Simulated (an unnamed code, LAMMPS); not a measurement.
# Hybrid functionals on liquid (K,Li)2CO3 at 1100 K (180 atoms), part 2 of 4

Wanted: a ladder of functionals for liquid (K,Li)2CO3 at 1100 K (180 atoms) at one geometry.

unnamed code; Kohn-Sham DFT, PBE, PAW (set soft_2), plane waves.

The cell: 30 C, 90 O, 23 K and 37 Li. The network of bonds at the start is that of the classical potential that made the cell. Only the Γ point is sampled, in a cell whose shortest periodic width is 14 Å.

So far. Step 3 (Plane-wave single point): The r.m.s. force component of 2.5 eV/Å and the pressure of 5.4 GPa set the scale for the differences below.

## 4. Functional HSE06

HSE06 mixes in a quarter of exact exchange at short range, which counters self-interaction, at a higher cost.

This step: Kohn-Sham DFT, HSE06, PAW (set soft_2), plane waves (unnamed code).

Contents of input.yaml:

```yaml
crystal:
  lattice:
    - [13.84441, 0.0, 0.0]
    - [0.0, 13.84441, 0.0]
    - [0.0, 0.0, 13.84441]
  atoms:
    [... the 180 atom lines of step 3 ...]
kpoints:
  mp_grid: { grid: [1, 1, 1] }
hamiltonian:
  xc: hse06
scf:
  occupations: { method: fixed }
output:
  forces: true
  stress: true
  populations: true
  dos:
    method: { smearing: { sigma: 0.08 } }
    de: 0.1
    projected: { site_lists: { C: [C], K: [K], Li: [Li], O: [O] } }
  eigenvalues: true
```

Started as:

```
dft run input.yaml --threads 10 --pin off --max-ram 102400MiB --backend cuda --events-out ev --progress --plain --runs-dir out
```

Output:

```text
Warning: output.stress: scf.convergence.dr2_threshold = 1e-7 eV (the SCF's general default) is looser than the 1.6e-9 eV advised for a printed stress (1e-10 eV for each atom of the cell: 180, of which 16 are counted). What an SCF threshold leaves in a stress goes as its square root, and in the free energy as the threshold itself, and one threshold admits the most on a small cell: [...]
Warning: output.stress: scf.exx.energy_threshold = 1e-6 eV is looser than the 1.6e-7 eV advised for a stress under a hybrid functional (1e-8 eV for each atom of the cell: 180, of which 16 are counted). Every SCF of the exchange loop can meet its threshold on dr2 while the loop round them stops early: [...]
[...]
davidson cushion auto → on  (no smearing: the cushion is to keep the highest requested band from converging to the state above it; pin scf.eigensolver.cushion to override)
[...]
GPU FFT provider: cuFFT
GPU libraries: cuBLAS 13.8.2, cuFFT 12.4.0, cuSOLVER 12.3.4
Crystal: 180 atoms, lattice volume = 2653.526 Å³
Basis set: ecut = 420 eV, 51867 PW (Γ), exchange–correlation on 192×192×192 points (8 copies of the dense FFT grid, shifted against one another)
Bands: 669, of which v1, the nominal top of the filled ones, is band 489 counted from 1 (488 counted from 0)
Symmetry: 1 space group operations
[...]
k-points: 1
[...]
GPU buffer pool allocated for 884736 grid points (all kernels)
[...]
SCF iter   1: F=—  HF=-101601.673875 eV  |F-HF|=—  |Δ(HF+E_count)|=         —  Δρ=2.80e-3  dr2=3.68e-1  ethr=1.77e-3  ⟨swp⟩=13.0  Hψ=4698  notcnv=0  reapply=1
[...]
iter 5 solved again at ethr=2.84e-8 eV; its pass at ethr=5.95e-7 eV (dr2=2.78e-4 eV) is discarded
SCF iter   5: F=-101601.712772 eV  HF=-101601.712428 eV  |F-HF|=3.45e-4  |Δ(HF+E_count)|=   1.15e-3  Δρ=1.37e-4  dr2=2.82e-4  ethr=2.84e-8  ⟨swp⟩=5.0  Hψ=3495  notcnv=0
SCF 1 stopped early in 5 iterations: F = -101601.712772 eV  dr2 = 2.82e-4
[...]
GPU FFT provider: cuFFT
GPU libraries: cuBLAS 13.8.2, cuFFT 12.4.0, cuSOLVER 12.3.4
[...]
GPU buffer pool allocated for 884736 grid points (all kernels)
[...]
Exchange kernel: α = 0.2500, screened, ω = 0.2079 Å⁻¹, Wigner–Seitz truncation, v(0) = 1015.0817 eV·Å³, q-mesh 1×1×1, nearest image of the exchange supercell L = 13.84 Å, pair-density grid 72×72×72, without the augmentation charges, whose exchange is taken in its separable form (sized by the pseudopotential files, [...]
Frozen-core exchange: fock
SCF iter   1: F=—  HF=-101606.653041 eV  |F-HF|=—  |Δ(HF+E_count)|=         —  Δρ=8.12e-3  dr2=1.50e0  ethr=2.89e-7  ⟨swp⟩=13.0  Hψ=5321  notcnv=0  reapply=1
[...]
SCF iter   6: F=—  HF=-101606.472466 eV  |F-HF|=—  |Δ(HF+E_count)|=   1.20e-2  Δρ=4.05e-4  dr2=3.86e-3  ethr=4.68e-8  ⟨swp⟩=6.0  Hψ=2585  notcnv=0
SCF iter   7: F=-101606.471252 eV  HF=-101606.471293 eV  |F-HF|=4.02e-5  |Δ(HF+E_count)|=   1.17e-3  Δρ=6.99e-5  dr2=8.92e-5  ethr=4.68e-8  ⟨swp⟩=4.0  Hψ=2489  notcnv=0
SCF 2 stopped early in 7 iterations: F = -101606.471252 eV  dr2 = 8.92e-5
  Residual-converged pass: ⟨swp⟩=4.0  Hψ=1783  notcnv=0  max |occ|·‖R‖ = 6.3e-6 eV (tolerance 6.7e-6 eV)  dr2=8.94e-5  dr2_onsite=4.02e-6  max |Δocc| = 0.0e0
[...]
hybrid outer 1: dexx = +3.666e-1 eV, tail = 4.95e-4 eV
GPU FFT provider: cuFFT
GPU libraries: cuBLAS 13.8.2, cuFFT 12.4.0, cuSOLVER 12.3.4
GPU buffer pool allocated for 884736 grid points (all kernels)
[...]
Frozen-core exchange: fock
SCF iter   1: F=—  HF=-101606.468982 eV  |F-HF|=—  |Δ(HF+E_count)|=         —  Δρ=6.91e-5  dr2=8.50e-5  ethr=2.53e-7  ⟨swp⟩=8.0  Hψ=1789  notcnv=0
[...]
SCF iter   5: F=—  HF=-101606.468966 eV  |F-HF|=—  |Δ(HF+E_count)|=   1.24e-7  Δρ=2.01e-6  dr2=6.11e-8  ethr=1.16e-11  ⟨swp⟩=13.0  Hψ=2552  notcnv=0  reapply=1
SCF iter   6: F=-101606.468966 eV  HF=-101606.468966 eV  |F-HF|=1.12e-9  |Δ(HF+E_count)|=   1.63e-8  Δρ=3.44e-7  dr2=3.27e-9  ethr=1.55e-11 (applied; sched 6.08e-12)  ⟨swp⟩=3.0  Hψ=1487  notcnv=0
SCF 3 converged in 6 iterations: F = -101606.468966 eV  dr2 = 3.27e-9
[...]
hybrid outer 2: dexx = +9.517e-6 eV, tail = 6.15e-8 eV, Δε = 2.80e-3 eV (about 3.58e-5 eV left of the loop's levels), ΔF = 1.28e-2 eV/Å (tail 7.76e-4)
the search or the solves at the SCF's close seem to have found levels that the self-consistency loop had missed (the run counts 1). By its estimate they hold under 1e-12 electrons; where the run keeps them, the occupations were computed again with them
hybrid SCF converged: 2 outer / 13 inner (+5 warm-up), last move |dexx| = 9.52e-6 eV, tail = 6.15e-8 eV
Stability not checked: this state was not tested for a lower state beside it, because the functional holds exact exchange (a hybrid, or Hartree-Fock), whose exchange loop this test does not read (fock_operator; see scf.lower_state_search)
Free energy (F): -101606.468967 eV
Frozen-core exchange: fock
[...]
Internal energy: -101606.468967 eV  (E = F + TS)
E sigma→0 (E₀):  -101606.468967 eV
Fermi energy:    1.921807 eV
[...]
Σ components = -101606.468967   (vs F -101606.468967, Δ=2.91e-11)
--- Forces (eV/Å), atoms counted from 1 ---
  atom   1  C      4.89883384     2.37905535     0.26797960
  atom   2  O      0.32129708    -1.10369747    -1.03871769
  atom   3  O     -4.41370269    -0.71762263    -1.40468711
  atom   4  O     -1.13262548     0.22836600     2.36871352
[...]
atom 180  Li    -0.22258974    -0.16667869    -0.14366189
  max |Σ_I F_I| component: 3.13e-4 eV/Å
--- Stress (GPa, compression-positive) ---
        3.318591       0.103061       0.940400
        0.103062       2.425714       1.080882
        0.940403       1.080880       1.605976
  P = ⅓ Tr σ = 2.4501 GPa (24.501 kbar)
--- Band table (eV) ---
[...]
--- Löwdin populations: 180 sites ---
  site symbol       q [e]
     0      C      3.2671
     1      O      6.7527
     2      O      6.6454
[...]
179     Li      2.2052
  spilling = 0.009229 (of n_electrons = 978.000000)
```

It took 69 s on 1 × NVIDIA H100 80GB HBM3 with 10 threads of AMD EPYC 7R13 (Zen 3), shared host; peak memory 9.7 GiB.

That memory is the host's; the program planned up to 9 GiB on the GPU.

The program notes that the exchange threshold is loose for the stress and the SCF threshold is loose for the stress.

Forces differ from the reference by 422 meV/Å r.m.s., 17 % of their size; the pressure by -2.9 GPa and the gap by +1.6 eV. It took 69 s and 18 cycles; the reference's time can't be set against it, since the two runs asked for unlike analyses.

Read from the output:

```yaml
free_energy: -101606.4690 eV
free_energy_per_atom: -564.4804 eV/atom
scf_cycles: 18
pressure: 2.45 GPa
r_m_s_force_component: 2.373 eV/Å
longest_force: 13.27 eV/Å
fermi_energy: 1.922 eV
spacing_of_highest_filled_and_lowest_empty_level: 3.557 eV
spilling_of_the_projection: 0.009229
```

Length of the force by element:

| element | coordination | atoms | mean length of the force (eV/Å) | spread | least | most |
| --- | --- | --- | --- | --- | --- | --- |
| C | all | 30 | 5.33 | 2.37 | 1.65 | 12.2 |
| K | all | 23 | 0.684 | 0.380 | 0.151 | 1.46 |
| Li | all | 37 | 0.710 | 0.303 | 0.242 | 1.38 |
| O | all | 90 | 3.88 | 2.64 | 0.572 | 13.3 |

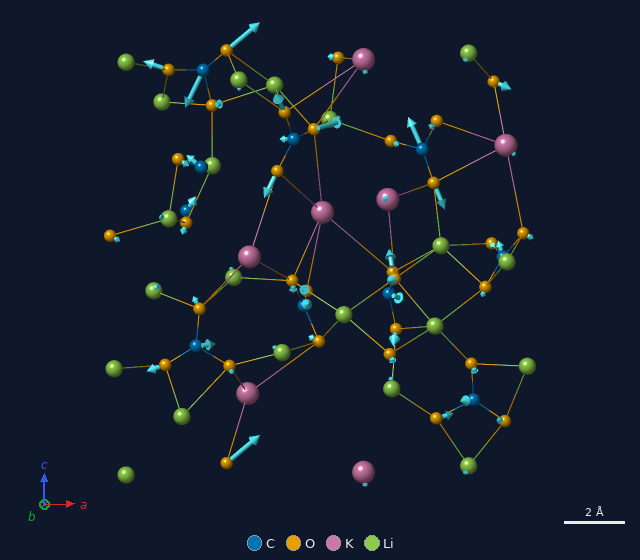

Forces as arrows; the longest in the cell is 13.3 eV/Å. Drawn is a slice 4 Å thick, seen along the normal of the ac plane. Bonds to atoms that aren't drawn are left out.

Löwdin charges by element (they lack the spilled electrons, 0.050 e an atom on average):

| element | coordination | atoms | mean charge (e) | spread | least | most |
| --- | --- | --- | --- | --- | --- | --- |
| C | all | 30 | 0.701 | 0.0264 | 0.640 | 0.751 |
| K | all | 23 | 0.864 | 0.0142 | 0.842 | 0.894 |
| Li | all | 37 | 0.788 | 0.0116 | 0.771 | 0.813 |
| O | all | 90 | -0.678 | 0.0493 | -0.781 | -0.565 |

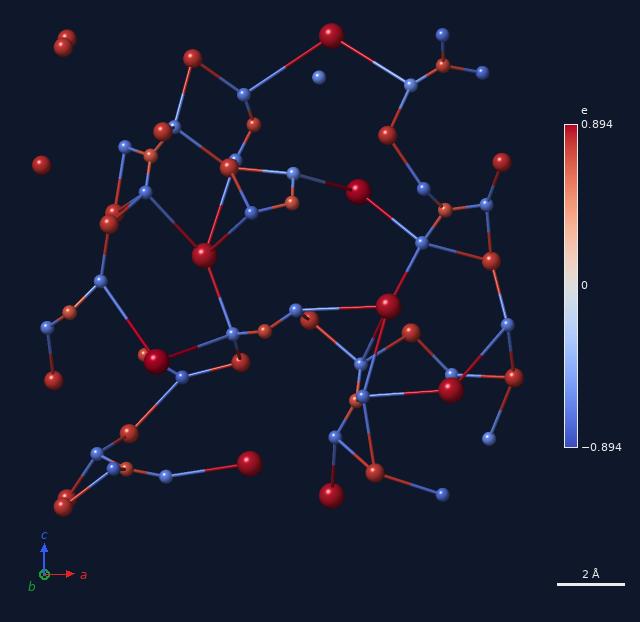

Atoms coloured by Löwdin charge. Drawn is a slice 4 Å thick, seen along the normal of the ac plane. Bonds to atoms that aren't drawn are left out.

Density of states as counts of states in windows of 1 eV (from the Fermi level), total and the larger projections:

| from (eV) | to (eV) | total | O p | C p | O s | K p |
| --- | --- | --- | --- | --- | --- | --- |
| -18 | -16 | 0.0 | 0.0 | 0.0 | 0.0 | 0.0 |
| -16 | -15 | 10.1 | 0.0 | 0.0 | 0.0 | 10.0 |
| -15 | -14 | 65.8 | 0.5 | 0.1 | 0.1 | 65.0 |
| -14 | -13 | 50.8 | 0.7 | 0.1 | 0.1 | 49.7 |
| -13 | -12 | 11.3 | 0.2 | 0.0 | 0.0 | 11.1 |
| -12 | -11 | 0.0 | 0.0 | 0.0 | 0.0 | 0.0 |
| -11 | -10 | 1.0 | 0.5 | 0.0 | 0.2 | 0.0 |
| -10 | -9 | 27.7 | 15.7 | 0.3 | 7.3 | 0.2 |
| -9 | -8 | 42.9 | 25.2 | 4.4 | 8.8 | 0.3 |
| -8 | -7 | 102.7 | 66.7 | 20.4 | 11.9 | 0.4 |
| -7 | -6 | 63.6 | 41.0 | 14.0 | 6.7 | 0.3 |
| -6 | -5 | 2.1 | 1.3 | 0.7 | 0.1 | 0.0 |
| -5 | -4 | 9.1 | 8.5 | 0.0 | 0.0 | 0.0 |
| -4 | -3 | 84.7 | 80.7 | 0.2 | 0.2 | 0.2 |
| -3 | -2 | 113.2 | 109.2 | 0.3 | 0.3 | 0.2 |
| -2 | -1 | 59.5 | 58.0 | 0.1 | 0.1 | 0.1 |
| -1 | 0 | 32.2 | 31.6 | 0.0 | 0.1 | 0.0 |
| 0 | 1 | 1.2 | 1.2 | 0.0 | 0.0 | 0.0 |
| 1 | 3 | 0.0 | 0.0 | 0.0 | 0.0 | 0.0 |
| 3 | 4 | 2.0 | 0.1 | 0.1 | 0.3 | 0.0 |
| 4 | 5 | 17.3 | 2.2 | 2.2 | 1.0 | 0.1 |

The curve was stored every 0.100 eV, coarse against its broadening of 0.08 eV, so these counts are rough.

With fixed occupations the program's Fermi level is the highest filled level; weight inside the gap is the broadening of levels at its edges.

Between -26 and -18 eV lie 176 more states.

The stored curve holds about 854 of the 978 electrons; the rest, give or take the few that broadening carries across the Fermi level, lie in deeper levels below its range.

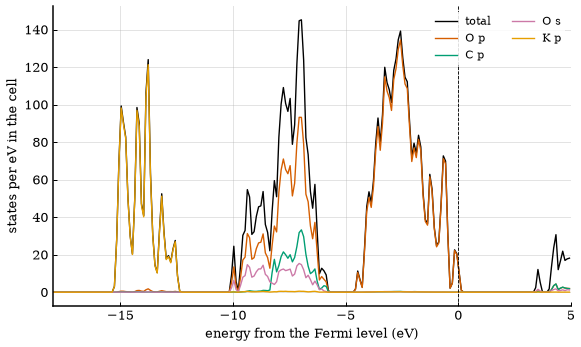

Total and projected density of states, with the broadening of the input.

The levels nearest the highest filled one (over half full), pooled over k-points and spins:

| level less the highest filled one (eV) | occupation |
| --- | --- |
| -0.519 | 2 |
| -0.513 | 2 |
| -0.505 | 2 |
| -0.162 | 2 |
| -0.112 | 2 |
| 0 | 2 |
| 3.56 | 0 |
| 4.17 | 0 |
| 4.27 | 0 |
| 4.34 | 0 |
| 4.37 | 0 |
| 4.57 | 0 |

## 5. Functional r2SCAN (500 eV)

The meta-GGA r2SCAN uses the kinetic energy density as well as the density and its gradient. Besides, the cutoff goes from 420 to 500 eV.

This step: Kohn-Sham DFT, r2SCAN, PAW (set soft_2), plane waves (unnamed code).

Edit input.yaml of step 4 so:

```diff
@@ -10,3 +10,3 @@
 hamiltonian:
-  xc: hse06
+  xc: r2scan
 scf:
```

Output:

```text
[...]
GPU FFT provider: cuFFT
GPU libraries: cuBLAS 13.8.2, cuFFT 12.4.0, cuSOLVER 12.3.4
Crystal: 180 atoms, lattice volume = 2653.526 Å³
Basis set: ecut = 500 eV, 67451 PW (Γ), exchange–correlation on 432×432×432 points (64 copies of the dense FFT grid, shifted against one another)
Bands: 669, of which v1, the nominal top of the filled ones, is band 489 counted from 1 (488 counted from 0)
Symmetry: 1 space group operations
[...]
k-points: 1
[...]
GPU buffer pool allocated for 1259712 grid points (all kernels)
[...]
SCF iter   1: F=—  HF=-101854.778728 eV  |F-HF|=—  |Δ(HF+E_count)|=         —  Δρ=8.51e-3  dr2=1.93e0  dr2_τ=1.81e1  ethr=1.77e-3  ⟨swp⟩=5.0  Hψ=2366  notcnv=0  defer=176
[...]
SCF iter  10: F=—  HF=-101857.725752 eV  |F-HF|=—  |Δ(HF+E_count)|=   6.19e-7  Δρ=2.91e-6  dr2=2.08e-7  dr2_τ=2.87e-8  ethr=1.02e-11  ⟨swp⟩=17.0  Hψ=4558  notcnv=0
SCF iter  11: F=-101857.725752 eV  HF=-101857.725752 eV  |F-HF|=2.11e-8  |Δ(HF+E_count)|=   6.28e-8  Δρ=6.67e-7  dr2=1.44e-8  dr2_τ=1.25e-9  ethr=1.02e-11  ⟨swp⟩=4.0  Hψ=1857  notcnv=0
SCF 1 converged in 11 iterations: F = -101857.725752 eV  dr2 = 1.44e-8
[...]
SCF converged after 11 iterations
Free energy (F): -101857.725752 eV
[...]
Internal energy: -101857.725752 eV  (E = F + TS)
E sigma→0 (E₀):  -101857.725752 eV
Fermi energy:    2.786242 eV
[...]
Σ components = -101857.725752   (vs F -101857.725752, Δ=0.00e0)
--- Forces (eV/Å), atoms counted from 1 ---
  atom   1  C      4.79780703     2.21195873     0.28100112
  atom   2  O      0.68372180    -1.08306167    -1.24074841
  atom   3  O     -4.79101149    -0.61663694    -1.56767976
  atom   4  O     -1.03362721     0.26363758     2.79549865
[...]
atom 180  Li    -0.21328412    -0.12218409    -0.09611515
  max |Σ_I F_I| component: 2.28e-4 eV/Å
--- Stress (GPa, compression-positive) ---
        3.873056       0.100165       1.013770
        0.100163       2.904063       1.111106
        1.013767       1.111112       2.175251
  P = ⅓ Tr σ = 2.9841 GPa (29.841 kbar)
--- Band table (eV) ---
[...]
--- Löwdin populations: 180 sites ---
  site symbol       q [e]
     0      C      3.2759
     1      O      6.7475
     2      O      6.6420
[...]
179     Li      2.2113
  spilling = 0.009171 (of n_electrons = 978.000000)
```

The job ended after 5.8 s (1 × NVIDIA H100 80GB HBM3 with 10 threads; peak memory 2 GiB; 11 s of CPU time).

That memory is the host's; the program planned up to 8.4 GiB on the GPU.

Forces differ from the reference by 231 meV/Å r.m.s., 9.2 % of their size; the pressure by -2.4 GPa and the gap by +0.49 eV.

## 6. Functional LDA

LDA has no gradient correction and tends to overbind.

This step: Kohn-Sham DFT, LDA, PAW (set soft_2), plane waves (unnamed code).

Edit input.yaml of step 5 so:

```diff
@@ -10,3 +10,3 @@
 hamiltonian:
-  xc: r2scan
+  xc: lda
 scf:
```

Output:

```text
[...]
GPU FFT provider: cuFFT
GPU libraries: cuBLAS 13.8.2, cuFFT 12.4.0, cuSOLVER 12.3.4
Crystal: 180 atoms, lattice volume = 2653.526 Å³
Basis set: ecut = 420 eV, 51867 PW (Γ)
Bands: 669, of which v1, the nominal top of the filled ones, is band 489 counted from 1 (488 counted from 0)
Symmetry: 1 space group operations
[...]
k-points: 1
[...]
GPU buffer pool allocated for 884736 grid points (all kernels)
[...]
SCF iter   1: F=—  HF=-99198.657819 eV  |F-HF|=—  |Δ(HF+E_count)|=         —  Δρ=1.03e-2  dr2=2.50e0  ethr=1.77e-3  ⟨swp⟩=5.0  Hψ=2333  notcnv=0  defer=177
[...]
SCF iter  10: F=—  HF=-99197.726810 eV  |F-HF|=—  |Δ(HF+E_count)|=   2.30e-7  Δρ=3.39e-6  dr2=3.17e-7  ethr=1.54e-10  ⟨swp⟩=3.0  Hψ=922  notcnv=0  defer=175
SCF iter  11: F=-99197.726811 eV  HF=-99197.726811 eV  |F-HF|=8.43e-9  |Δ(HF+E_count)|=   1.02e-7  Δρ=1.23e-6  dr2=4.79e-8  ethr=1.02e-11  ⟨swp⟩=16.0  Hψ=4372  notcnv=0
SCF 1 converged in 11 iterations: F = -99197.726811 eV  dr2 = 4.79e-8
[...]
SCF converged after 11 iterations
Free energy (F): -99197.726811 eV
[...]
Internal energy: -99197.726811 eV  (E = F + TS)
E sigma→0 (E₀):  -99197.726811 eV
Fermi energy:    2.765050 eV
[...]
Σ components = -99197.726811   (vs F -99197.726811, Δ=0.00e0)
--- Forces (eV/Å), atoms counted from 1 ---
  atom   1  C      4.66534707     2.15854603     0.26774624
  atom   2  O      0.60627721    -0.95900181    -1.07940379
  atom   3  O     -4.47364983    -0.71714509    -1.56522047
  atom   4  O     -0.98208903     0.33180067     2.58071329
[...]
atom 180  Li    -0.20262457    -0.19245240    -0.14899894
  max |Σ_I F_I| component: 2.21e-4 eV/Å
--- Stress (GPa, compression-positive) ---
        1.454378       0.033580       0.919456
        0.033580       0.569861       1.070908
        0.919456       1.070908      -0.192755
  P = ⅓ Tr σ = 0.6105 GPa (6.105 kbar)
--- Band table (eV) ---
[...]
--- Löwdin populations: 180 sites ---
  site symbol       q [e]
     0      C      3.3390
     1      O      6.7062
     2      O      6.6012
[...]
179     Li      2.2326
  spilling = 0.009863 (of n_electrons = 978.000000)
```

Elapsed: 4.4 s, on 1 × NVIDIA H100 80GB HBM3 with 10 threads; peak memory 1.4 GiB; 7.1 s of CPU time.

That memory is the host's; the program planned up to 7.1 GiB on the GPU.

Forces differ from the reference by 318 meV/Å r.m.s., 13 % of their size; the pressure by -4.8 GPa and the gap by -0.18 eV.

(Part 2 of 4 ends here.)

[Logs are printed without paths, hosts, clocks, repeated set-up lines and the standing remarks that a program may print on its own settings, such as how far it seeks lower states.]

[Hosts, paths, dates, database ids (printed as entryN), source tags and the programs' standing remarks are cut or masked in the printed files.]
